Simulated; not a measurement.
# BCl2H: molecular dynamics, part 2 of 2

Aim: follow the molecule's vibrations and see whether its bonds hold. The start is relaxed first. Runs: 250 steps of 0.25 fs under a Nosé-Hoover thermostat at 100 K; 250 steps of 0.5 fs under a Langevin thermostat at 50 K. SMILES of the start: ClBCl.

RKS B3LYP/def2-SVP.

## 7. Positions and forces

Extended XYZ, with forces in eV/Å:

```xyz
4
time_fs=7.8 T=14 dE=0.0224
B    -0.005    0.016   -0.043    0.341   -0.389   -0.002
H     0.069   -0.072    1.143   -0.288    0.156    0.201
Cl    1.518   -0.001   -0.896    0.089    0.121   -0.202
Cl   -1.519   -0.002   -0.897   -0.143    0.112    0.002
4
time_fs=15.5 T=63 dE=0.0097
B     0.004    0.013   -0.044   -0.166   -0.347    0.451
H     0.003   -0.061    1.163    0.000    0.155   -0.270
Cl    1.518   -0.001   -0.896    0.193    0.096   -0.137
Cl   -1.519   -0.001   -0.897   -0.027    0.097   -0.044
4
time_fs=23.5 T=52 dE=0.0124
B     0.006   -0.006   -0.033   -0.359    0.144   -0.264
H    -0.065    0.027    1.153    0.266   -0.057    0.226
Cl    1.520    0.001   -0.899    0.012   -0.042    0.102
Cl   -1.520    0.000   -0.897    0.080   -0.045   -0.064
4
time_fs=31.2 T=44 dE=0.0145
B    -0.008   -0.018   -0.026    0.300    0.445   -0.140
H    -0.002    0.080    1.170   -0.013   -0.189   -0.067
Cl    1.523    0.002   -0.900   -0.274   -0.129    0.180
Cl   -1.521    0.001   -0.899   -0.012   -0.127    0.027
4
time_fs=39.0 T=48 dE=0.0135
B    -0.009   -0.009   -0.029    0.475    0.214    0.011
H     0.058    0.038    1.173   -0.261   -0.093   -0.161
Cl    1.522    0.001   -0.899   -0.204   -0.063    0.036
Cl   -1.521    0.001   -0.899   -0.011   -0.058    0.114
4
time_fs=47.0 T=68 dE=0.0086
B     0.011    0.011   -0.037   -0.416   -0.271   -0.190
H    -0.003   -0.051    1.150    0.037    0.107    0.246
Cl    1.518   -0.001   -0.897    0.227    0.081   -0.120
Cl   -1.521   -0.001   -0.898    0.152    0.083    0.064
4
time_fs=54.8 T=18 dE=0.0213
B     0.011    0.017   -0.044   -0.559   -0.438    0.345
H    -0.048   -0.078    1.155    0.230    0.190   -0.126
Cl    1.517   -0.001   -0.896    0.307    0.120   -0.114
Cl   -1.519   -0.002   -0.897    0.022    0.129   -0.105
4
time_fs=62.5 T=84 dE=0.0045
B    -0.012    0.003   -0.040    0.495   -0.064    0.172
H     0.010   -0.012    1.159   -0.072    0.027   -0.037
Cl    1.520    0.000   -0.898   -0.120    0.019    0.024
Cl   -1.517   -0.001   -0.896   -0.303    0.018   -0.159
```

Reading of run 1. Against a set 100 K the second half averages 50 K with a spread of 26 K; 3 meV/atom has gone into potential energy, and a thermostat that acts over some 300 fs has not made it up in 62 fs. The conserved energy strays from its start by at most 0.00 meV/atom, 0.1 % of the mean kinetic energy, which is good for a step of 0.25 fs. The bonding pattern survives the run.

## 8. Run 2

250 steps of 0.5 fs under a Langevin thermostat at 50 K, starting from the last frame of an earlier run, with new velocities. H is given a mass of 2.014 u.

Input file input.yaml:

```yaml
crystal:
  periodic: [false, false, false]
  atoms:
    - { symbol: B, position_ang: [-0.012016, 0.002498, -0.040303] }
    - { symbol: H, position_ang: [0.010213, -0.01189, 1.15858] }
    - { symbol: Cl, position_ang: [1.519936, 0.000107, -0.897985] }
    - { symbol: Cl, position_ang: [-1.516562, -0.00053, -0.896352] }
basis:
  gaussian: { orbitals: def2-SVP }
hamiltonian:
  xc: b3lyp
md:
  timestep: 0.5
  n_steps: 250
  ensemble: nvt_langevin
  temperature: 50.0
  initial_velocities: maxwell_boltzmann
  seed: 789371
  friction: 0.01
  masses: [{ species: H, mass: 2.014 }]
```

Run with:

```
$ dft run input.yaml --threads 1 --pin off --max-ram 2048MiB --backend cpu --events-out ev --progress --plain --runs-dir out
```

Log, cut to the lines that bear on the results:

```text
Warning: RAYON_NUM_THREADS=1 ignored (pool sized by the plan → 1); use --threads N
[...]
Functional definition: B3LYP
[...]
559 factors; integrals over basis functions are off by at most 5.1e-4 eV
[...]
mean field -25732.34963265 eV, -945.6464069869 hartree, gradient 5.0e-5 eV, S^2 0.000000; 0 other end points of the search recorded, 0 dependent functions left out
[...]
reference -25732.34981854 eV, -945.6464138181 hartree; 20, 20 occupied and 35, 35 virtual orbitals, 559 factors
md step     0: t =     0.00 fs  T =    37.5 K  F+E_penalty+E_count = -25732.34963265 eV  E_kin = 0.019389 eV  (24 SCF iters)
[...]
md step    30: t =    15.00 fs  T =    30.1 K  F+E_penalty+E_count = -25732.35045931 eV  E_kin = 0.015566 eV  (21 SCF iters)
[...]
md step    60: t =    30.00 fs  T =    27.1 K  F+E_penalty+E_count = -25732.34940590 eV  E_kin = 0.014030 eV  (21 SCF iters)
[...]
md step    90: t =    45.00 fs  T =    33.3 K  F+E_penalty+E_count = -25732.34842262 eV  E_kin = 0.017205 eV  (22 SCF iters)
[...]
md step   120: t =    60.00 fs  T =    38.6 K  F+E_penalty+E_count = -25732.34872394 eV  E_kin = 0.019978 eV  (22 SCF iters)
md step   121: t =    60.50 fs  T =    38.3 K  F+E_penalty+E_count = -25732.34780483 eV  E_kin = 0.019813 eV  (22 SCF iters)
```

## 9. The log goes on: dynamics from the last frame of an earlier run

The log, continued, cut to the lines that bear on the results:

```text
md step   122: t =    61.00 fs  T =    38.2 K  F+E_penalty+E_count = -25732.34696974 eV  E_kin = 0.019733 eV  (22 SCF iters)
[...]
md step   154: t =    77.00 fs  T =    36.8 K  F+E_penalty+E_count = -25732.34538117 eV  E_kin = 0.019003 eV  (22 SCF iters)
[...]
md step   186: t =    93.00 fs  T =    41.2 K  F+E_penalty+E_count = -25732.34941072 eV  E_kin = 0.021324 eV  (22 SCF iters)
[...]
md step   218: t =   109.00 fs  T =    59.1 K  F+E_penalty+E_count = -25732.34676031 eV  E_kin = 0.030545 eV  (22 SCF iters)
[...]
md step   249: t =   124.50 fs  T =    48.5 K  F+E_penalty+E_count = -25732.34921031 eV  E_kin = 0.025102 eV  (22 SCF iters)
[...]
md step   250: t =   125.00 fs  T =    47.8 K  F+E_penalty+E_count = -25732.34948180 eV  E_kin = 0.024740 eV  (25 SCF iters)
Total energy: -25732.34966721 eV, -945.6464082568 hartree
Atom 0 at    -0.005040     0.155557    -0.019745 Å, force     0.063370    -0.006687    -0.025430 eV/Å
Atom 1 at     0.014875     0.403611     1.142285 Å, force    -0.123460     0.061557     0.229062 eV/Å
Atom 2 at     1.505821    -0.196705    -0.805570 Å, force     0.210065    -0.062104    -0.161070 eV/Å
Atom 3 at    -1.501043     0.147593    -0.909370 Å, force    -0.149974     0.007235    -0.042563 eV/Å
Dipole moment:    -0.004306     0.013605     0.061969 e Å
```

Wall time 4.8 min (1 thread of Arm Neoverse V2, shared host); peak memory 0.094 GiB.

## 10. The trajectory

The trajectory, every 10 steps (energies from step 0):

```
time (fs)  T (K)  potential energy change (meV/atom)
      0.0     38                                 0.0
      5.0     37                                 0.2
     10.0     43                                -1.0
     15.0     30                                -0.2
     20.0     27                                 0.0
     25.0     39                                -0.7
     30.0     27                                 0.1
     35.0     38                                 0.2
     40.0     38                                -0.1
     45.0     33                                 0.3
     50.0     24                                 0.8
     55.0     29                                 0.0
     60.0     39                                 0.2
     65.0     46                                 0.9
     70.0     51                                -0.1
     75.0     41                                 0.6
     80.0     21                                 2.7
     85.0     52                                -0.4
     90.0     42                                 0.6
     95.0     39                                 1.0
    100.0     46                                 1.8
    105.0     45                                 2.8
    110.0     63                                 0.5
    115.0     61                                 0.0
    120.0     61                                 0.1
    125.0     48                                 0.0
```

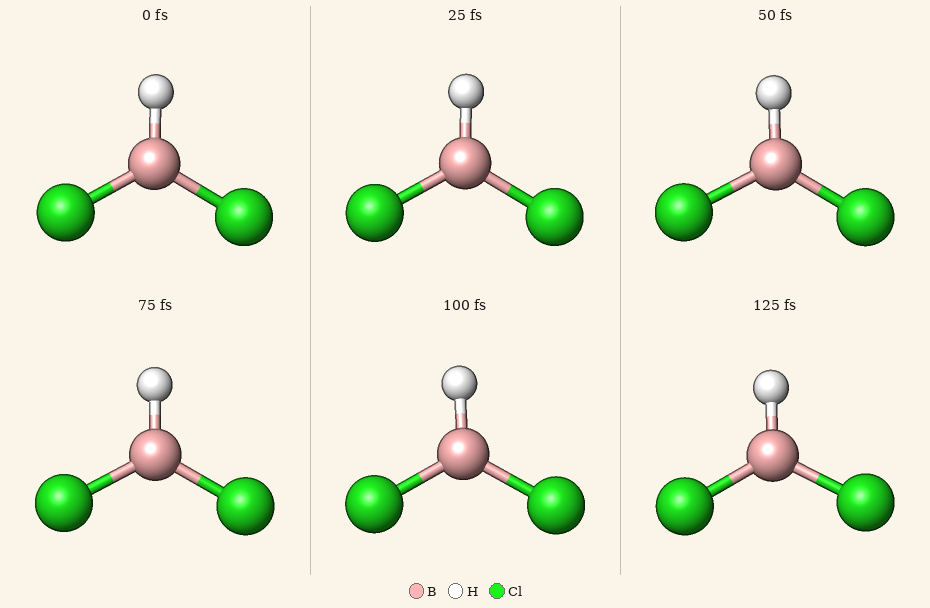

Six frames of the run, seen from a chosen angle. Sticks join atoms within a bonding distance in each frame.

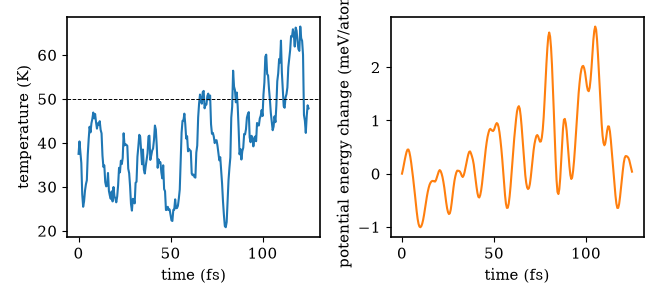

Traces against time; each panel has its own scale. The dashed line is the set temperature.

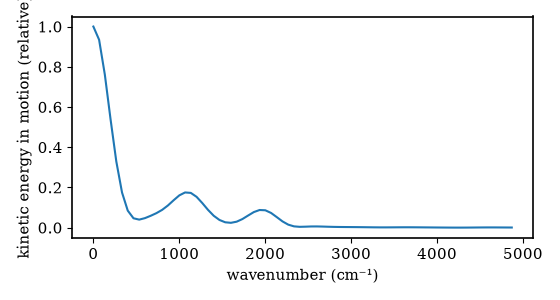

Power spectrum of the mass-weighted velocities; a run of 125 fs resolves no finer than about 530 cm⁻¹.

## 11. Positions and forces

Positions (Å) and forces (eV/Å):

```xyz
4
time_fs=15.5 T=30 dE=-0.0007
B     0.014    0.004   -0.027   -0.420   -0.071    0.100
H    -0.002   -0.012    1.177    0.043    0.034   -0.173
Cl    1.521   -0.031   -0.893    0.164    0.019   -0.055
Cl   -1.517    0.031   -0.897    0.213    0.019    0.128
4
time_fs=31.0 T=31 dE=0.0002
B     0.000    0.003   -0.032    0.368    0.014    0.169
H     0.034    0.014    1.176   -0.110   -0.009   -0.247
Cl    1.531   -0.057   -0.898   -0.246    0.002    0.072
Cl   -1.519    0.057   -0.886   -0.012   -0.007    0.007
4
time_fs=47.0 T=29 dE=0.0031
B     0.026    0.026   -0.046   -0.458    0.074    0.336
H     0.005    0.076    1.163    0.120   -0.033   -0.290
Cl    1.535   -0.083   -0.905    0.048   -0.015   -0.070
Cl   -1.522    0.083   -0.882    0.290   -0.025    0.025
4
time_fs=62.5 T=33 dE=0.0047
B    -0.001    0.056   -0.036    0.480   -0.069    0.279
H     0.043    0.121    1.176   -0.123    0.007   -0.400
Cl    1.528   -0.105   -0.904   -0.348    0.046    0.118
Cl   -1.522    0.099   -0.885   -0.009    0.016    0.002
4
time_fs=78.0 T=31 dE=0.0069
B     0.029    0.080   -0.041   -0.727    0.098    0.494
H     0.030    0.199    1.161    0.014   -0.021   -0.247
Cl    1.519   -0.126   -0.881    0.422   -0.063   -0.318
Cl   -1.521    0.120   -0.880    0.291   -0.013    0.070
4
time_fs=94.0 T=42 dE=0.0019
B     0.000    0.098   -0.018    0.550    0.034    0.142
H     0.013    0.267    1.176   -0.001   -0.054   -0.194
Cl    1.530   -0.150   -0.865   -0.350    0.037    0.180
Cl   -1.505    0.126   -0.880   -0.200   -0.017   -0.129
4
time_fs=109.5 T=58 dE=0.0023
B     0.013    0.132   -0.005   -0.212   -0.123   -0.134
H    -0.034    0.314    1.181    0.179    0.017   -0.091
Cl    1.526   -0.177   -0.837   -0.162    0.081    0.169
Cl   -1.506    0.134   -0.891    0.195    0.025    0.056
4
time_fs=125.0 T=48 dE=0.0002
B    -0.005    0.156   -0.020    0.063   -0.007   -0.025
H     0.015    0.404    1.142   -0.123    0.062    0.229
Cl    1.506   -0.197   -0.806    0.210   -0.062   -0.161
Cl   -1.501    0.148   -0.909   -0.150    0.007   -0.043
```

Reading of run 2. Against a set 50 K the second half averages 47 K with a spread of 10 K. The bonding pattern survives the run.

## 12. Summary of results

This closing draws on all 2 parts.

```
                                     quantity                                   value
                      relaxation of the start                 4 moves, 0.278 eV lower
                                run 1: length                    250 steps of 0.25 fs
      run 1: temperature, first and last step                            100 and 84 K
              run 1: temperature, second half               mean 50 K, from 6 to 91 K
         run 1: potential energy, second half  +3 meV/atom from this run's first step
run 1: largest change of the conserved energy                           0.00 meV/atom
                run 1: bonds formed or broken                                       0
                                run 2: length                     250 steps of 0.5 fs
      run 2: temperature, first and last step                             38 and 48 K
              run 2: temperature, second half              mean 47 K, from 21 to 66 K
         run 2: potential energy, second half  +1 meV/atom from this run's first step
                run 2: bonds formed or broken                                       0
```

In words: Mean temperatures of the second halves: 50 K, 47 K. No bond formed or broke in any run. 125 fs on 4 atoms is far too short and small for converged averages. The nuclei move classically, without zero-point motion, which matters most for hydrogen.
